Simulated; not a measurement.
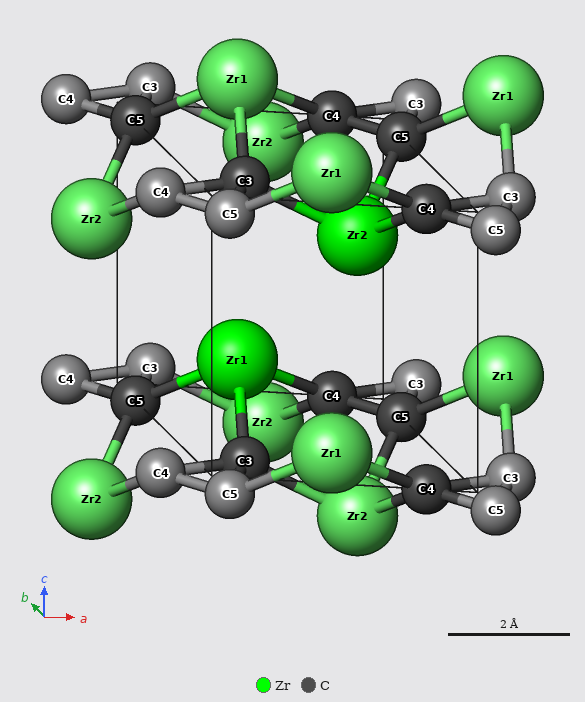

Fig. 1: The input geometry (ball-and-stick view of the cell of the calculation, seen at an oblique angle; neighbours outside the cell are drawn fainter; atoms are numbered from 1 in the order of the input).

# Single-point calculation of Zr₂C₃

System: Zr₂C₃ (P321, 5 atoms in the cell).
Method: DFT, PBE, plane waves, PAW, no spin polarisation.

The structure was made by swapping elements on the sites of another compound; it need not be a known phase. Figures and captions count atoms from 1; the log counts them from 0 in places.

Input
```yaml
crystal:
  lattice:
    - [4.4642159748, 0.0, 0.0]
    - [-2.2321079874, 3.8661244422, 0.0]
    - [0.0, 0.0, 4.9973331961]
  atoms:
    - { symbol: Zr, position: [0.3333333333, 0.6666666667, 0.2128757786] }
    - { symbol: Zr, position: [0.6666666667, 0.3333333333, 0.7871242214] }
    - { symbol: C, position: [0.1923007322, 0.1923007322, 0.0] }
    - { symbol: C, position: [0.8076992678, 0.0, 0.0] }
    - { symbol: C, position: [0.0, 0.8076992678, 0.0] }
  symmetry: { detect: false }
basis:
  ecutwfc: 420
kpoints:
  mp_grid: { grid: [12, 12, 8] }
hamiltonian:
  xc: pbe
scf:
  occupations: { method: gaussian, width: 0.01 }
  n_extra_bands: 2
output:
  forces: true
  eigenvalues: true
  stress: true
```

Hardware: 1 thread of Intel Xeon (Granite Rapids), 192 GiB of memory available, shared host.

Command:
```bash
dft run input.yaml --threads 1 --pin off --max-ram 2560MiB --backend cpu --events-out ev --progress --plain --runs-dir out
```

Output
```
scf.n_extra_bands = 2 over 18 filled bands (N_el = 36.0): the run solves 20 bands
Engine: dft, x86_64-unknown-linux-gnu
Pseudopotentials: kind: paw
Pseudopotential: Zr, paw, valence charge 12, recommended cutoff 420 eV (normal), Zr.paw
Pseudopotential: C, paw, valence charge 4, recommended cutoff 420 eV (normal), C.paw
Functional definition: PBE
  parameter kappa = 0.804
  parameter beta = 0.06672455060314922
  exchange = pbe_x(kappa = kappa, mu = beta*pi^2/3)
  correlation = pbe_c(beta = beta)
Crystal: 5 atoms, lattice volume = 86.250 Å³
Basis set: ecut = 420 eV, 1691 PW (Γ), exchange–correlation on 60×60×72 points (8 copies of the dense FFT grid, shifted against one another)
Bands: 20, of which v1, the nominal top of the filled ones, is band 18 counted from 1 (17 counted from 0)
Symmetry: 1 space group operations
k-points: 580 of 1152 (time reversal used)
Non-local potential: Zr, projectors of the file, l = 0: 3, l = 1: 2, l = 2: 2, l = 3: 2
Non-local potential: C, projectors of the file, l = 0: 2, l = 1: 2, l = 2: 1
PAW form: soft (Blöchl's): semilocal exchange-correlation on the pseudo side does not see the compensation charge
PAW one-centre angular grid: Zr, 590 points (default); XC on 64 Gauss nodes
PAW one-centre angular grid: C, 110 points (default); XC on 64 Gauss nodes
Initial density: superposition of atomic densities (neutral atoms: chi_scale 0, normalization atom), corrected by the library's trained network
Initial wavefunctions: pseudopotential atomic-orbital guess
Functional: x = pbe(κ = 0.804, μ = 0.2195149727645171), c = pbe(β = 0.06672455060314922)
SCF iter   1: F=—  HF=-9117.193523 eV  |F-HF|=—  |Δ(HF+E_count)|=         —  Δρ=1.14e-2  dr2=1.20e-1  ethr=1.77e-3  ⟨swp⟩=5.0  Hψ=53790  notcnv=0
preconditioner: auto → Resta (q_TF=auto, 2.359 Å⁻¹)  ε∞=10.6  [insulator: Δε(μ)=0.085 eV  Ē_g=5.472 eV  σ=0.010 eV  W_gap=1.00  n_scr=20 (ndim 8)  ℏωp=17.0 eV  f_vac=0.000  D(μ)=0.00/eV (n_scr^D=0)  ε∞_Penn≈10.6]
SCF iter   2: F=—  HF=-9117.177245 eV  |F-HF|=—  |Δ(HF+E_count)|=   1.63e-2  Δρ=6.35e-3  dr2=4.37e-2  ethr=3.34e-4  ⟨swp⟩=2.0  Hψ=17387  notcnv=0
SCF iter   3: F=—  HF=-9117.170257 eV  |F-HF|=—  |Δ(HF+E_count)|=   6.99e-3  Δρ=2.06e-3  dr2=5.15e-3  ethr=1.21e-4  ⟨swp⟩=2.0  Hψ=16635  notcnv=0
SCF iter   4: F=—  HF=-9117.169392 eV  |F-HF|=—  |Δ(HF+E_count)|=   8.65e-4  Δρ=4.80e-4  dr2=1.85e-4  ethr=1.43e-5  ⟨swp⟩=2.0  Hψ=17995  notcnv=0
SCF iter   5: F=—  HF=-9117.169430 eV  |F-HF|=—  |Δ(HF+E_count)|=   3.76e-5  Δρ=8.68e-5  dr2=1.07e-5  ethr=5.14e-7  ⟨swp⟩=2.6  Hψ=17625  notcnv=0
SCF iter   6: F=—  HF=-9117.169435 eV  |F-HF|=—  |Δ(HF+E_count)|=   5.33e-6  Δρ=2.68e-5  dr2=1.19e-6  ethr=2.97e-8  ⟨swp⟩=2.1  Hψ=14799  notcnv=0
SCF iter   7: F=-9117.169435 eV  HF=-9117.169435 eV  |F-HF|=7.92e-9  |Δ(HF+E_count)|=   2.64e-7  Δρ=6.92e-6  dr2=5.15e-8  ethr=2.78e-10  ⟨swp⟩=3.0  Hψ=50426  notcnv=0
SCF 1 converged in 7 iterations: F = -9117.169435 eV  dr2 = 5.15e-8
  greatest PAW one-centre occupation: 0.996 electrons in one spin orbital (limit 2), on the Zr atom at site 0 (counted from 0), in its partial waves of l = 0
```

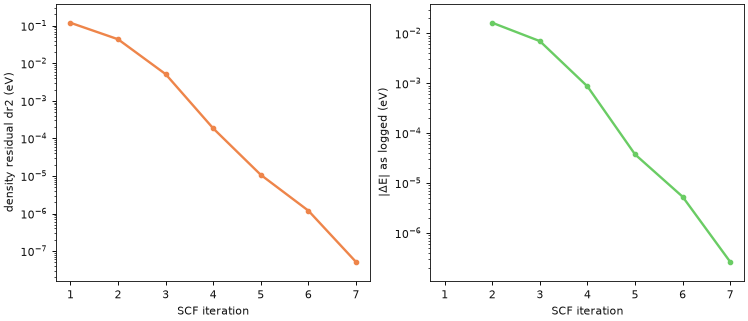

Fig. 2: Convergence of the self-consistent field: density residual dr2 and size of the energy change against the SCF iteration. The residual falls at every step.

```
SCF converged after 7 iterations
Free energy (F): -9117.169435 eV
Harris-Foulkes:  -9117.169435 eV  (|F-HF|=7.92e-9)
Internal energy: -9117.169431 eV  (E = F + TS)
E sigma→0 (E₀):  -9117.169433 eV
Entropy (-TS):   -0.000004 eV (-0.001 meV/atom)
Fermi energy:    9.541286 eV
--- Per-component energies (eV) ---
  E_band       = -306.686354
  E_kinetic    = 932.331590
  E_local      = -2288.071703  (includes V_loc(G=0)·N_el)
  E_nonlocal   = 241.020998
  E_hartree    = 772.653104
  E_xc         = -465.948602
  E_vxc        = -558.347032  (∫ρ·V_xc dr)
  E_paw        = -6204.396764  (= ΣΔE_a)
  E_vpaw       = -178.924216  (= ΣTr[D̂ρ^β])
  E_aug_tail   = 0.000068  (compensation charges beyond the density's cutoff)
  E_ewald      = -2104.758122
  E_smearing   = -0.000004  (= −TS)
  E_closure    = 0.000000  (closes the sum)
  Σ components = -9117.169435   (vs F -9117.169435, Δ=0.00e0)
--- Forces (eV/Å), atoms counted from 1 ---
  atom   1  Zr    -0.00000249     0.00002486    -0.00167076
  atom   2  Zr     0.00002498     0.00000210     0.00169376
  atom   3  C      0.00336804     0.00581004    -0.00001127
  atom   4  C     -0.00671495     0.00000727    -0.00000932
  atom   5  C      0.00334025    -0.00582562    -0.00001529
  max |Σ_I F_I| component: 1.86e-5 eV/Å
--- Stress (GPa, compression-positive) ---
        0.007351      -0.000000      -0.000042
       -0.000000       0.007351       0.000035
       -0.000042       0.000035       0.007507
  P = ⅓ Tr σ = 0.0074 GPa (0.074 kbar)
--- Band table (eV; the first three rows and the last of 580) ---
  k-point 0: bands = ["-39.8702", "-39.8154", "-18.1508", "-18.0120", "-18.0120", "-17.8659", "-17.8659", "-17.8418", "-8.7387", "0.2706", "0.2706", "2.7899", "2.9559", "4.8362", "4.8362", "8.2308", "8.2308", "8.9332", "9.9355", "11.5212"]
  k-point 1: bands = ["-39.8694", "-39.8162", "-18.1449", "-18.0109", "-18.0087", "-17.8692", "-17.8669", "-17.8493", "-8.7365", "0.2660", "0.2690", "2.7716", "2.9904", "4.8237", "4.8396", "8.1968", "8.2370", "8.9165", "10.0273", "11.5592"]
  k-point 2: bands = ["-39.8675", "-39.8181", "-18.1292", "-18.0060", "-18.0027", "-17.8751", "-17.8717", "-17.8687", "-8.7309", "0.2581", "0.2622", "2.7400", "3.0614", "4.8094", "4.8310", "8.1691", "8.2150", "8.8996", "10.2616", "11.4526"]
  k-point 579: bands = ["-39.8488", "-39.8344", "-18.1564", "-18.1236", "-18.0430", "-17.8541", "-17.8524", "-17.8194", "-8.6053", "-0.1059", "0.4344", "3.5654", "3.7116", "4.9118", "5.5338", "7.5628", "8.6548", "9.4556", "9.8113", "10.2897"]
```

Key numbers

| quantity | value |
| --- | --- |
| outcome | converged |
| space group (tolerance 0.01 Å) | P321 (150) |
| electrons treated | 36 |
| free energy | −9117.1694 eV |
| Fermi energy | 9.541 eV |
| gap on the k-point mesh | 0.04 eV |
| pressure | 0.01 GPa |
| largest force (length of the vector) | 0.007 eV/Å |
| wall time | 41 s |
| peak memory | 1 GiB |

Notes

Settings chosen away from the usual ones: crystal.symmetry set to {"detect": false}; scf.n_extra_bands set to 2.
